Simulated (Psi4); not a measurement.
## Single-point calculation, with input and output: C$_{2}$H$_{5}$AlClF

C$_{2}$H$_{5}$AlClF, SMILES [F][AlH][CH2]CCl, computed with r2SCAN/cc-pVDZ, RKS (Psi4 1.11).

The geometry comes from this level: PBE0-D4/def2-TZVP.

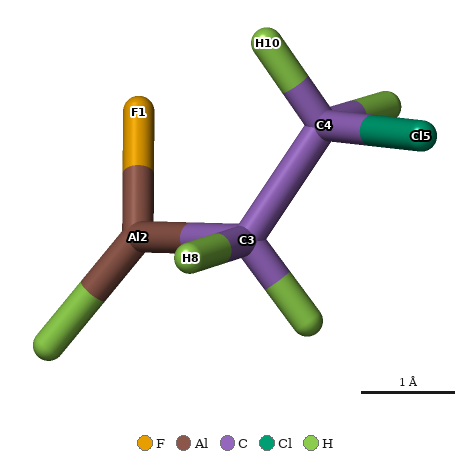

**Figure 1.** The structure as given in the input (stick view, seen at a tilt; atoms are numbered from 1 in the order of the input). Sticks mark near contacts. Bond lengths as drawn: Al–C 1.95 Å, Al–F 1.65 Å, Al–H 1.58 Å, C–C 1.51 Å, C–Cl 1.80 Å and C–H 1.09 to 1.10 Å.

Input (job.dat)
```
memory 1.6 GB

molecule geom {
  0 1
  F     -1.799100     1.836700     0.230400
  Al    -0.786400     0.970300     1.207400
  C      0.393100    -0.340700     0.365600
  C      0.282600    -0.443800    -1.132200
  Cl     1.401400    -1.675400    -1.821100
  H     -0.843200     1.264200     2.755500
  H      0.190800    -1.314400     0.829500
  H      1.422800    -0.095700     0.655100
  H     -0.713700    -0.742700    -1.455100
  H      0.534900     0.490400    -1.632100
  units angstrom
  symmetry c1
}

set basis cc-pVDZ
set scf_type df
set orbital_optimizer_package ooo

energy('r2scan')
```

Run on 1 thread of AMD EPYC (Zen 3), 64 GiB of memory available, shared host.

Launched with:
```bash
psi4 job.dat job.out -n 1
```

Log
```
Psi4 1.11 release

   => Loading Basis Set <=

    Name: CC-PVDZ
    Role: ORBITAL
    Keyword: BASIS

         ---------------------------------------------------------
                                   SCF
                              RKS Reference
                        1 Threads,   1525 MiB Core
         ---------------------------------------------------------

  ==> Geometry <==

    Molecular point group: c1
    Full point group: C1

    Geometry (in Angstrom), charge = 0, multiplicity = 1:

       Center              X                  Y                   Z               Mass
    ------------   -----------------  -----------------  -----------------  -----------------
         F           -1.820117493715     1.903321660065     0.546473934087    18.998403162730
         AL          -0.807417493715     1.036921660065     1.523473934087    26.981538530000
         C            0.372082506285    -0.274078339935     0.681673934087    12.000000000000
         C            0.261582506285    -0.377178339935    -0.816126065913    12.000000000000
         CL           1.380382506285    -1.608778339935    -1.505026065913    34.968852682000
         H           -0.864217493715     1.330821660065     3.071573934087     1.007825032230
         H            0.169782506285    -1.247778339935     1.145573934087     1.007825032230
         H            1.401782506285    -0.029078339935     0.971173934087     1.007825032230
         H           -0.734717493715    -0.676078339935    -1.139026065913     1.007825032230
         H            0.513882506285     0.557021660065    -1.316026065913     1.007825032230

  Running in c1 symmetry.

  Rotational constants: A =      0.33442  B =      0.03535  C =      0.03235 [cm^-1]
  Rotational constants: A =  10025.59607  B =   1059.74327  C =    969.82443 [MHz]
  Nuclear repulsion =  251.605844564933165

  Charge       = 0
  Multiplicity = 1
  Electrons    = 56
  Nalpha       = 28
  Nbeta        = 28

  ==> Algorithm <==

  SCF Algorithm Type is DF.
  DIIS enabled.
  MOM disabled.
  Fractional occupation disabled.
  Guess Type is SAD.
  Energy threshold   = 1.00e-06
  Density threshold  = 1.00e-06
  Integral threshold = 1.00e-12

  ==> Primary Basis <==

  Basis Set: CC-PVDZ
    Blend: CC-PVDZ
    Number of shells: 49
    Number of basis functions: 103
    Number of Cartesian functions: 108
    Spherical Harmonics?: true
    Max angular momentum: 2

  ==> DFT Potential <==

   => LibXC <=

    Version 7.1.2

   => Composite Functional: R2SCAN <=

    r2SCAN Meta-GGA XC Functional  (0.1021/acs.jpclett.0c02405)

    Deriv               =              1
    GGA                 =           TRUE
    Meta                =           TRUE

    Exchange Hybrid     =          FALSE
    MP2 Hybrid          =          FALSE

   => Exchange Functionals <=

    1.0000   XC_MGGA_X_R2SCAN

   => Correlation Functionals <=

    1.0000   XC_MGGA_C_R2SCAN

   => LibXC Density Thresholds  <==

    XC_MGGA_C_R2SCAN:  1.00E-15
    XC_MGGA_X_R2SCAN:  1.00E-11

   => Molecular Quadrature <=

    Radial Scheme          =       TREUTLER
    Pruning Scheme         =           NONE
    Nuclear Scheme         =       TREUTLER

    Blocking Scheme        =         OCTREE
    BS radius alpha        =              1
    Pruning alpha          =              1
    Radial Points          =             75
    Spherical Points       =            302
    Total Points           =         214923
    Total Blocks           =           1665
    Max Points             =            256
    Max Functions          =            103
    Weights Tolerance      =       1.00E-15

   => Loading Basis Set <=

    Name: (CC-PVDZ AUX)
    Role: JKFIT
    Keyword: DF_BASIS_SCF

  ==> Integral Setup <==

  DFHelper Memory: AOs need 0.046 GiB; user supplied 0.046 GiB.
  SCF_SUBTYPE=INCORE selected. In-core MEM_DF algorithm will be used.
  Using in-core AOs.

  ==> MemDFJK: Density-Fitted J/K Matrices <==

    J tasked:                   Yes
    K tasked:                    No
    wK tasked:                   No
    Memory [MiB]:                46
    Algorithm:                 Core
    Schwarz Cutoff:           1E-12
    Mask sparsity (%):       3.6761
    Fitting Condition:        1E-10

   => Auxiliary Basis Set <=

  Basis Set: (CC-PVDZ AUX)
    Blend: CC-PVDZ-JKFIT
    Number of shells: 189
    Number of basis functions: 549
    Number of Cartesian functions: 628
    Spherical Harmonics?: true
    Max angular momentum: 3

  Cached 50.0% of DFT collocation blocks in 0.645 [GiB].

  Minimum eigenvalue in the overlap matrix is 5.1184336198E-03.
  Reciprocal condition number of the overlap matrix is 9.0184001284E-04.
    Using symmetric orthogonalization.

  ==> Pre-Iterations <==

  SCF Guess: Superposition of Atomic Densities via on-the-fly atomic UHF (no occupation information).

   -------------------------
    Irrep   Nso     Nmo
   -------------------------
     A        103     103
   -------------------------
    Total     103     103
   -------------------------

  ==> Iterations <==

                           Total Energy        Delta E     RMS |[F,P]|

   @DF-RKS iter SAD:  -880.99268743775519   -8.80993e+02   0.00000e+00
   @DF-RKS iter   1:  -881.22347173387436   -8.81223e+02   8.65379e-03 ADIIS+DIIS
   @DF-RKS iter   2:  -881.22347173387436    0.00000e+00   1.35299e-02 EDIIS+DIIS
   @DF-RKS iter   3:  -881.60744249424340   -3.83971e-01   1.55367e-03 EDIIS+DIIS
   @DF-RKS iter   4:  -881.61587579275545   -8.43330e-03   9.41520e-04 ADIIS+DIIS
   @DF-RKS iter   5:  -881.61952401043493   -3.64822e-03   2.51615e-04 ADIIS+DIIS
   @DF-RKS iter   6:  -881.61986634878372   -3.42338e-04   7.22336e-05 ADIIS+DIIS
   @DF-RKS iter   7:  -881.61989107474756   -2.47260e-05   2.68698e-05 DIIS
   @DF-RKS iter   8:  -881.61989493739668   -3.86265e-06   6.36618e-06 DIIS
   @DF-RKS iter   9:  -881.61989516485789   -2.27461e-07   1.47799e-06 DIIS
   @DF-RKS iter  10:  -881.61989516717972   -2.32183e-09   1.42557e-06 DIIS
   @DF-RKS iter  11:  -881.61989517591485   -8.73513e-09   1.18392e-07 Converged
  Energy and wave function converged.

  ==> Post-Iterations <==

   Electrons on quadrature grid:
      Ntotal   =   56.0000717212 ; deviation = 7.172e-05

    Orbital Energies [Eh]
    ---------------------

    Doubly Occupied:

       1A   -101.185090     2A    -55.805536     3A    -24.472003
       4A    -10.111246     5A    -10.051598     6A     -9.348420
       7A     -7.093611     8A     -7.083475     9A     -7.083370
      10A     -4.101747    11A     -2.644685    12A     -2.638789
      13A     -2.634784    14A     -1.109668    15A     -0.818572
      16A     -0.705739    17A     -0.587954    18A     -0.450038
      19A     -0.429317    20A     -0.400051    21A     -0.391960
      22A     -0.367139    23A     -0.364130    24A     -0.352000
      25A     -0.333329    26A     -0.283813    27A     -0.261615
      28A     -0.255750

    Virtual:

      29A     -0.057905    30A     -0.011287    31A      0.001871
      32A      0.041977    33A      0.090243    34A      0.098567
      35A      0.116448    36A      0.129893    37A      0.148399
      38A      0.188532    39A      0.199820    40A      0.235452
      41A      0.258261    42A      0.286419    43A      0.302633
      44A      0.312757    45A      0.346974    46A      0.416815
      47A      0.429817    48A      0.451470    49A      0.501562
      50A      0.517316    51A      0.540370    52A      0.553851
      53A      0.580732    54A      0.604889    55A      0.610645
      56A      0.640493    57A      0.641179    58A      0.666099
      59A      0.674529    60A      0.732139    61A      0.741110
      62A      0.747547    63A      0.769884    64A      0.801551
      65A      0.922661    66A      0.932385    67A      1.010998
      68A      1.086885    69A      1.087799    70A      1.183937
      71A      1.230898    72A      1.278285    73A      1.284147
      74A      1.333434    75A      1.415376    76A      1.467561
      77A      1.484322    78A      1.561419    79A      1.606407
      80A      1.627657    81A      1.628828    82A      1.649070
      83A      1.693177    84A      1.706956    85A      1.730480
      86A      1.844757    87A      1.857105    88A      1.883638
      89A      1.973503    90A      1.988770    91A      2.137268
      92A      2.160470    93A      2.261180    94A      2.385779
      95A      2.485407    96A      2.506849    97A      2.530419
      98A      2.623128    99A      3.583128   100A      3.587028
     101A      3.603327   102A      3.648529   103A      3.691138

    Final Occupation by Irrep:
              A
    DOCC [    28 ]
    NA   [    28 ]
    NB   [    28 ]

  @DF-RKS Final Energy:  -881.61989517591428

   => Energetics <=

    Nuclear Repulsion Energy =            251.6058445649331645
    One-Electron Energy =               -1718.8986898445582483
    Two-Electron Energy =                 655.7209552458425605
    DFT Exchange-Correlation Energy =     -70.0480051421317853
    Empirical Dispersion Energy =           0.0000000000000000
    VV10 Nonlocal Energy =                  0.0000000000000000
    Total Energy =                       -881.6198951759142801

Computation Completed

Properties will be evaluated at   0.000000,   0.000000,   0.000000 [a0]

Properties computed using the SCF density matrix

 Multipole Moments:

 ------------------------------------------------------------------------------------
     Multipole            Electronic (a.u.)      Nuclear  (a.u.)        Total (a.u.)
 ------------------------------------------------------------------------------------

 L = 1.  Multiply by 2.5417464519 to convert [e a0] to [Debye]
 Dipole X            :         -1.7109580            1.6582731           -0.0526849
 Dipole Y            :          1.4986779           -1.3454605            0.1532174
 Dipole Z            :         -1.3491309            2.0116896            0.6625587
 Magnitude           :                                                    0.6820816

 ------------------------------------------------------------------------------------

	total time  =         29 seconds =       0.48 minutes

    Psi4 run time: 0:00:28.96
```

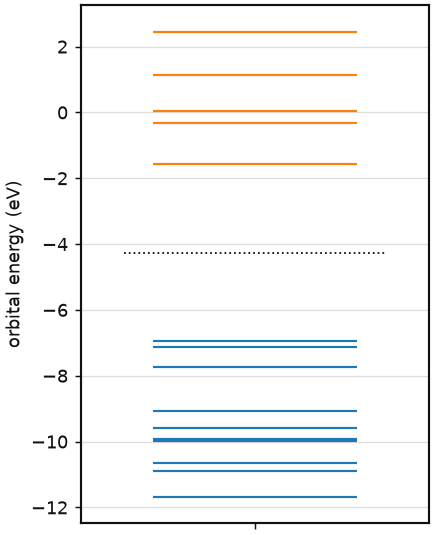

**Figure 2.** Orbital energies near the frontier; the dotted line parts filled from empty levels, and levels within 0.02 eV of each other stand side by side. Highest filled −6.96 eV, lowest empty −1.58 eV, 5.38 eV apart.

Key numbers

- outcome: converged
- total energy: −881.619895 hartree
- basis functions: 103
- HOMO: −6.96 eV
- LUMO: −1.58 eV
- dipole moment: 1.73 D
- wall time: 30 s
- peak memory: 0.95 GiB
